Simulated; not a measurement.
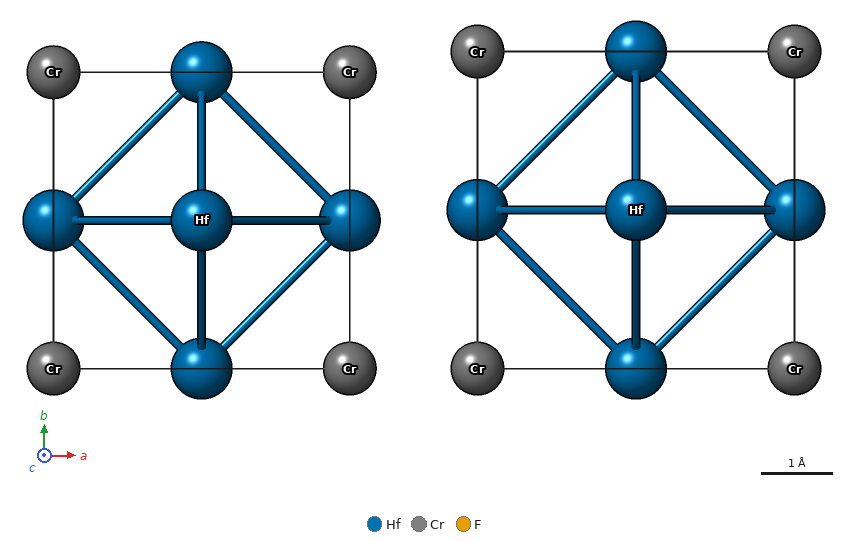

Two geometries of crystalline Hf3CrF (a generated structure, set up in Pm-3m) (coarse preliminary run), drawn at one scale. One is the start of a relaxation, the other its converged end. The picture is a ball-and-stick view of the cell of the calculation, seen along the c axis.

Level of theory: DFT PBE, scalar-relativistic, plane waves, PAW. (plane-wave cutoff 420 eV; k-point mesh 4 × 4 × 4; occupations gaussian; smearing width 0.1 eV; collinear spin; cell and atoms relaxed; force threshold 0.04 eV/Å; at most 70 steps)

> Which one is relaxed?

The right one is the relaxed one. Over 4 accepted moves (6 points after the start) the energy falls by 300 meV per atom. All forces vanish by symmetry, so only the cell relaxes. Pressure: 33.84 GPa at the start and 0.14 GPa at the end. The SCF was repeated twice at an unchanged geometry on a basis and grid sized afresh for the cell, which shifted the energy by 13.3 meV per atom at most. The atoms keep their places relative to the cell (all moves are under 0.005 Å). The drawn cell changes as follows: a = b = c 4.193 → 4.486 Å (+7.0 %); the volume changes by +22.5 %. Among the contacts that change: Cr–Hf 2.965 → 3.172 Å, Hf–Hf 2.965 → 3.172 Å, F–Hf 2.096 → 2.243 Å. The space group stays Pm-3m (No. 221). Cost: 53 s on 1 thread of Arm Neoverse V2, on a shared host, peak memory 0.44 GiB.

Limits of the set-up: the k-point mesh may be coarse for a cell with partly filled bands.
